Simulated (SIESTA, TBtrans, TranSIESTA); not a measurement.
# Transport through Fe chain with one bond drawn out by 2.0 Å, part 2 of 5

How does Fe chain with one bond drawn out by 2.0 Å carry current as the voltage rises? The current runs along the third cell vector; the first and last atoms are layers of the leads.

SIESTA 5.4.2, TranSIESTA 5.4.2 and TBtrans 5.4.2; LDA, numerical atomic orbitals (DZP), PseudoDojo norm-conserving files converted to PSML; Green functions with half-infinite leads (the session's first sound run).

So far. Step 2 (One principal layer of the lead): SIESTA lists orbital radii in bohr. The longest on the lead's atoms, 6.52 bohr, is 3.45 Å, so two such orbitals overlap up to 6.90 Å; the nearest atoms of layers two apart are 11.30 Å apart. The projectors of the pseudopotentials let the Hamiltonian reach a little farther than the overlap.

### 3. The junction at zero bias

This step: LDA, numerical atomic orbitals (DZP), PseudoDojo norm-conserving files converted to PSML; open system by non-equilibrium Green functions (TranSIESTA 5.4.2).

Now the junction itself. A periodic cycle gives a start, then the density is found from Green functions with open boundaries, summed on a complex contour that starts below the deepest valence shell.

DEV.fdf reads:

```
SystemLabel DEV
NumberOfAtoms 12
NumberOfSpecies 1
%block ChemicalSpeciesLabel
  1 26 Fe
%endblock ChemicalSpeciesLabel
LatticeConstant 1.0 Ang
%block LatticeVectors
  9.000000 0.000000 0.000000
  0.000000 9.000000 0.000000
  0.000000 0.000000 29.120000
%endblock LatticeVectors
AtomicCoordinatesFormat Ang
%block AtomicCoordinatesAndAtomicSpecies
  4.500000 4.500000 1.130000 1
  4.500000 4.500000 3.390000 1
  4.500000 4.500000 5.650000 1
  4.500000 4.500000 7.910000 1
  4.500000 4.500000 10.170000 1
  4.500000 4.500000 12.430000 1
  4.500000 4.500000 16.690000 1
  4.500000 4.500000 18.950000 1
  4.500000 4.500000 21.210000 1
  4.500000 4.500000 23.470000 1
  4.500000 4.500000 25.730000 1
  4.500000 4.500000 27.990000 1
%endblock AtomicCoordinatesAndAtomicSpecies
%block DM.InitSpin
  1 3.00
  2 3.00
  3 3.00
  4 3.00
  5 3.00
  6 3.00
  7 3.00
  8 3.00
  9 3.00
  10 3.00
  11 3.00
  12 3.00
%endblock DM.InitSpin
XC.Functional LDA
XC.Authors PW92
PAO.BasisSize DZP
PAO.EnergyShift 0.01 Ry
PAO.SplitNorm 0.15
Mesh.Cutoff 300 Ry
ElectronicTemperature 300 K
Spin polarized
MaxSCFIterations 200
SCF.MustConverge true
SCF.DM.Tolerance 0.002
SCF.H.Tolerance 0.03 eV
TS.SCF.DM.Tolerance 0.0001
TS.SCF.H.Tolerance 2.205e-04 Ry
SCF.Mixer.Method Pulay
SCF.Mixer.Weight 0.05
SCF.Mixer.History 10
WriteMullikenPop 1
%block kgrid.MonkhorstPack
  1 0 0 0.0
  0 1 0 0.0
  0 0 6 0.0
%endblock kgrid.MonkhorstPack
%block TS.Elecs
  Left
  Right
%endblock TS.Elecs
%block TS.Elec.Left
  HS ELEC.TSHS
  DM-init bulk
  chemical-potential Left
  semi-inf-direction -A3
  electrode-position 1
  bulk true
  Eta 0.0001 eV
  Out-of-core true
  tbt.Out-of-core false
%endblock TS.Elec.Left
%block TS.Elec.Right
  HS ELEC.TSHS
  DM-init bulk
  chemical-potential Right
  semi-inf-direction +A3
  electrode-position end -1
  bulk true
  Eta 0.0001 eV
  Out-of-core true
  tbt.Out-of-core false
%endblock TS.Elec.Right
%block TS.ChemPots
  Left
  Right
%endblock TS.ChemPots
%block TS.ChemPot.Left
  mu V/2
  contour.eq
    begin
      C-Left
      T-Left
    end
%endblock TS.ChemPot.Left
%block TS.Contour.C-Left
  part circle
  from -110.0 eV + V/2 to -10 kT + V/2
  points 40
  method g-legendre
%endblock TS.Contour.C-Left
%block TS.Contour.T-Left
  part tail
  from prev to inf
  points 10
  method g-fermi
%endblock TS.Contour.T-Left
%block TS.ChemPot.Right
  mu -V/2
  contour.eq
    begin
      C-Right
      T-Right
    end
%endblock TS.ChemPot.Right
%block TS.Contour.C-Right
  part circle
  from -110.0 eV - V/2 to -10 kT - V/2
  points 40
  method g-legendre
%endblock TS.Contour.C-Right
%block TS.Contour.T-Right
  part tail
  from prev to inf
  points 10
  method g-fermi
%endblock TS.Contour.T-Right
TS.Elecs.Neglect.Principal true
TS.Contours.Eq.Pole 2.5 eV
%block TS.Contours.nEq
  neq
%endblock TS.Contours.nEq
%block TS.Contour.nEq.neq
  part line
  from -|V|/2 - 5 kT to |V|/2 + 5 kT
  delta 0.02 eV
  method mid-rule
%endblock TS.Contour.nEq.neq
SaveElectrostaticPotential true
DM.UseSaveDM true
SolutionMethod transiesta
TS.Voltage 0 eV
TS.SCF.dQ.Converge false
TS.Contours.nEq.Eta 0.005 eV
```

Started as:

```console
OMP_NUM_THREADS=1 mpirun -n 4 siesta DEV.fdf > main.scf0.out
```

The log of the run:

```text
[set-up: chosen lines alone; mixer, timer, moment and ruler lines and repeats of a warning are left out throughout]
                           *  WELCOME TO SIESTA  *
reinit: Reading from file DEV.fdf
reinit: System Label: DEV
Semicore shell(s) with  8 electrons included in the valence for Fe
# WARNING: This information might be incomplete!
siesta: System type = chain
initatomlists: Number of atoms, orbitals, and projectors:     12   228   216
redata: Spin configuration                          = collinear
redata: Mesh Cutoff                                 =   300.0000 Ry
redata: Max. number of SCF Iter                     =      200
Total number of electrons:   192.000000
siesta: k-grid: Number of k-points = 4
ts: Voltage                                         =    0.0000 Volts
ts: Electronic temperature                          =  300.000000 K
ts: Solution method                                 =    BTD
ts:           >> Electrodes <<
ts: >> Left
ts:   Semi-infinite direction for electrode         = negative wrt. E3
ts:   Chemical shift                                =    0.000000 eV
ts:   Electronic temperature                        =  300.000000 K
ts:   Bulk H, S in electrode region                 =    T
ts: >> Right
ts:   Semi-infinite direction for electrode         = positive wrt. E3
ts:   Chemical shift                                =    0.000000 eV
ts:   Electronic temperature                        =  300.000000 K
ts:   Bulk H, S in electrode region                 =    T
ts:            >> Residual contour <<
ts:    Number of poles                              =   16
ts:          >> Equilibrium contour <<
 Left principal cell is perfect!
 Right principal cell is perfect!
Attempting to read DM, EDM from TSDE file... Failed...
Attempting to read DM from file... Failed...
transiesta: Initialization run using siesta
InitMesh: MESH = 96 x 96 x 320 = 2949120
InitMesh: Mesh cutoff (required, used) =   300.000   314.456 Ry
[...]
iscf     Eharris(eV)        E_KS(eV)     FreeEng(eV)     dDmax    Ef(eV) dHmax(eV)
   scf:    1   -40768.955484   -40796.768701   -40796.804369  0.721662 -2.067755 27.634017
   scf:    2   -40790.243612   -40806.027023   -40806.074766  0.396273 -2.486109 11.080248
   scf:    3   -40808.569848   -40812.621181   -40812.661259  0.203756 -2.463239 12.874253
   scf:    4   -40821.177702   -40817.314523   -40817.359188  0.088334 -2.834287  8.593305
   scf:    5   -40821.247591   -40820.418927   -40820.437281  0.129661 -3.284536  2.043944
   scf:    6   -40820.588924   -40820.540044   -40820.563679  0.023447 -3.296626  1.139757
   scf:    7   -40820.605488   -40820.588486   -40820.618632  0.012341 -3.299264  1.087168
   scf:    8   -40813.630361   -40818.475270   -40818.561375  0.175499 -3.238795  9.818266
   scf:    9   -40806.356734   -40817.699720   -40817.794807  0.235481 -3.246428 10.662878
   scf:   10   -40821.697549   -40820.151367   -40820.238401  0.093755 -3.216974  4.914760
   scf:   11   -40820.132534   -40820.142080   -40820.228376  0.001917 -3.215453  4.911657
   scf:   12   -40820.472920   -40820.317839   -40820.408181  0.013802 -3.225908  4.259923
   scf:   13   -40820.542476   -40820.743283   -40820.835755  0.046774 -3.232015  1.370405
   scf:   14   -40820.836406   -40820.802796   -40820.890434  0.017416 -3.221018  1.351483
   scf:   15   -40820.809913   -40820.831514   -40820.921145  0.012848 -3.238817  1.102714
   scf:   16   -40820.818376   -40820.826208   -40820.915739  0.002586 -3.239305  1.289547
   scf:   17   -40820.889741   -40820.874518   -40820.960898  0.020032 -3.237276  0.283706
   scf:   18   -40820.876621   -40820.875856   -40820.961485  0.003190 -3.237645  0.213905
   scf:   19   -40820.880521   -40820.878766   -40820.963309  0.004003 -3.236418  0.051372
   scf:   20   -40820.879185   -40820.879055   -40820.963411  0.001302 -3.236532  0.097182
   scf:   21   -40820.873969   -40820.877850   -40820.960936  0.002666 -3.238344  0.310039
   scf:   22   -40820.883038   -40820.881588   -40820.964212  0.002987 -3.238771  0.079212
   scf:   23   -40820.882265   -40820.881941   -40820.964351  0.000518 -3.239235  0.047912
   scf:   24   -40820.882661   -40820.882306   -40820.964449  0.000422 -3.239968  0.025893
SCF Convergence by DM+H criterion
max |DM_out - DM_in|         :     0.0004219951
max |H_out - H_in|      (eV) :     0.0258930221
SCF cycle converged after 24 iterations
[...]
*  WELCOME TO TRANSIESTA  *
[...]
transiesta: Initializing bulk DM in electrodes.
[...]
transiesta: Charge distribution, target =    192.00000
Total charge                  [Q]  :    116.45160     75.53174    191.98334
Device                        [D]  :     38.68713     24.72845
Left                          [E1] :    38.50949     24.90554
Left                 / device [C1] :     0.25251      0.32385
Right                         [E2] :    38.50949     24.90554
Right                / device [C2] :     0.25252      0.32386
Other                         [O]  :      0.24047      0.34450
Excess charge                [dQ]  : -1.66559E-02
[... further lines left out ...]
ts-q:    63.456    63.415     0.565    63.415     0.565  0.155E-02  0.410E+02
ts-scf:    8   -51815.736726   -51815.585113   -51815.585113  0.004337 -3.239968  0.074169
ts-q:    63.403    63.415     0.566    63.415     0.565 -0.510E-01  0.410E+02
ts-scf:    9   -51815.252661   -51815.430462   -51815.430462  0.010191 -3.239968  0.609755
ts-q:    63.466    63.415     0.566    63.415     0.566  0.127E-01  0.410E+02
ts-scf:   10   -51815.865073   -51815.652343   -51815.652343  0.016164 -3.239968  0.400174
ts-q:    63.463    63.415     0.566    63.415     0.566  0.932E-02  0.410E+02
ts-scf:   11   -51815.635959   -51815.644675   -51815.644675  0.002977 -3.239968  0.208489
ts-q:    63.437    63.415     0.566    63.415     0.566 -0.167E-01  0.410E+02
ts-scf:   12   -51815.431784   -51815.541850   -51815.541850  0.006036 -3.239968  0.186045
ts-q:    63.448    63.415     0.566    63.415     0.566 -0.562E-02  0.410E+02
ts-scf:   13   -51815.607019   -51815.573825   -51815.573825  0.003330 -3.239968  0.007347
ts-q:    63.447    63.415     0.566    63.415     0.566 -0.655E-02  0.410E+02
ts-scf:   14   -51815.567338   -51815.570666   -51815.570666  0.000433 -3.239968  0.038535
ts-q:    63.448    63.415     0.566    63.415     0.566 -0.554E-02  0.410E+02
ts-scf:   15   -51815.578086   -51815.574304   -51815.574304  0.000682 -3.239968  0.001277
ts-q:    63.448    63.415     0.566    63.415     0.566 -0.560E-02  0.410E+02
ts-scf:   16   -51815.575208   -51815.574760   -51815.574760  0.000107 -3.239968  0.001400
ts-q:    63.448    63.415     0.566    63.415     0.566 -0.559E-02  0.410E+02
ts-scf:   17   -51815.578682   -51815.576721   -51815.576721  0.000337 -3.239968  0.000824
ts-q:    63.448    63.415     0.566    63.415     0.566 -0.574E-02  0.410E+02
ts-scf:   18   -51815.576137   -51815.576441   -51815.576441  0.000201 -3.239968  0.001942
ts-q:    63.448    63.415     0.566    63.415     0.566 -0.568E-02  0.410E+02
ts-scf:   19   -51815.577904   -51815.577168   -51815.577168  0.000050 -3.239968  0.000701
SCF Convergence by DM+H criterion
max |DM_out - DM_in|         :     0.0000504858
max |H_out - H_in|      (eV) :     0.0007008460
     Q(TS) - Q(dev)          :    -0.0056807317
SCF cycle converged after 19 iterations
[...]
siesta: E_KS(eV) =           -40820.1518
[...]
Max    2.032355    constrained
[...]
Max    2.032355    constrained
[...]
transiesta: Charge distribution, target =    192.00000
Total charge                  [Q]  :    116.50603     75.48829    191.99432
Device                        [D]  :     38.72111     24.72710
Left                          [E1] :    38.50949     24.90554
Left                 / device [C1] :     0.26274      0.30281
Right                         [E2] :    38.50949     24.90554
Right                / device [C2] :     0.26273      0.30280
Other                         [O]  :      0.24047      0.34450
Excess charge                [dQ]  : -5.68073E-03
[...]
siesta: Final energy (eV):
siesta:  Band Struct. =   -6719.619888
siesta:       Kinetic =   18963.606602
siesta:       Hartree =   33408.778429
siesta:         Edftu =       0.000000
siesta:       Eso     =       0.000000
siesta:    Ext. field =       0.000000
siesta:         Exch. =   -5288.328990
siesta:         Corr. =    -434.952576
siesta:     Bulk bias =       0.000000
siesta:   Exch.-corr. =   -5723.281566
siesta:  Ion-electron =  -86726.635339
siesta:       Ion-ion =    -742.619930
siesta:       Ekinion =       0.000000
siesta: D3 dispersion =       0.000000
siesta:         Total =  -40820.151804
ts:         E-dN  =       0.000000
ts:     Band Stru =   -2241.507198
ts:       Kinetic =    6329.310022
ts:      Ion-elec =  -85087.764122
ts:         Total =  -51815.577168
siesta:         Fermi =      -3.239968
siesta: Atomic forces (eV/Ang):
siesta:      1   -0.000000   -0.000000    0.009627
siesta:      2   -0.000000   -0.000000    0.016524
siesta:      3   -0.000000   -0.000000   -0.108448
siesta:      4   -0.000000   -0.000000   -0.584890
siesta:      5   -0.000000   -0.000000    1.599719
siesta:      6    0.000000   -0.000000   -2.032345
siesta:      7   -0.000000   -0.000000    2.032355
siesta:      8   -0.000000   -0.000000   -1.599763
siesta:      9    0.000000   -0.000000    0.584941
siesta:     10   -0.000000   -0.000000    0.108443
siesta:     11   -0.000000   -0.000000   -0.016531
siesta:     12   -0.000000   -0.000000   -0.009633
siesta: ----------------------------------------
siesta:    Tot   -0.000000   -0.000000    0.000000
[...]
WARNING: BASIS_ENTHALPY and BASIS_HARRIS_ENTHALPY files are deprecated. They will be removed in future releases.
[...]
Mulliken Atomic Populations:
Atom #   charge [q] valence [e]      Sz [e]  Species
     1    -0.000000   16.000000    3.374979  Fe
     2    -0.000000   16.000000    3.374979  Fe
     3     0.001434   15.998566    3.374616  Fe
     4     0.008278   15.991722    3.407320  Fe
     5    -0.097608   16.097608    3.353669  Fe
     6     0.090733   15.909267    3.623305  Fe
     7     0.090733   15.909267    3.623304  Fe
     8    -0.097606   16.097606    3.353666  Fe
     9     0.008281   15.991719    3.407321  Fe
    10     0.001434   15.998566    3.374616  Fe
    11     0.000000   16.000000    3.374979  Fe
    12     0.000000   16.000000    3.374979  Fe
-------------------------------------------
 Total     0.005681               41.017733
[...]
dhscf: Vacuum level (max, mean) =   -0.047708   -0.114068 eV
[...]
Job completed
Job completed
```

Elapsed: 23 s, on 4 MPI ranks of Arm Neoverse V2, shared host; peak memory 1 GiB.

This step gave:

```
orbitals                         : 228
excess charge of the open region : -0.00568 e
```

Mulliken moment by atom:

| atom | Mulliken moment (μB) |
| --- | --- |
| Fe1 | 3.37 |
| Fe2 | 3.37 |
| Fe3 | 3.38 |
| Fe4 | 3.41 |
| Fe5 | 3.35 |
| Fe6 | 3.62 |
| Fe7 | 3.62 |
| Fe8 | 3.35 |
| Fe9 | 3.41 |
| Fe10 | 3.38 |
| Fe11 | 3.37 |
| Fe12 | 3.37 |

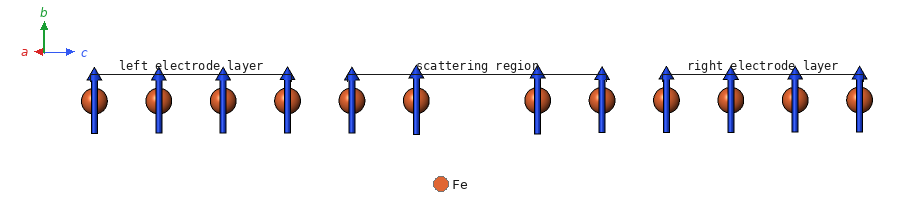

Mulliken moment as arrows, the longest 3.62 μB. Up and down stand for the sign. Arrows give size and sign along the axis of quantisation, drawn up and down the page.

The open region is not held to a fixed charge; it ends 0.0057 electron under neutrality, which is small. The largest force on an atom between the electrode layers and over 3 Å from them is 2.0 eV/Å, so this geometry lies well off its minimum at this level.

(Part 2 of 5 ends here.)

[Logs are printed without paths, hosts, clocks, repeated set-up lines and the standing remarks that a program may print on its own settings, such as how far it seeks lower states.]

[Hosts, paths, dates, database ids (printed as entryN), source tags and the programs' standing remarks are cut or masked in the printed files.]

[The hand estimate by Mott's formula is printed only where it lies within 25 % of the full integral.]
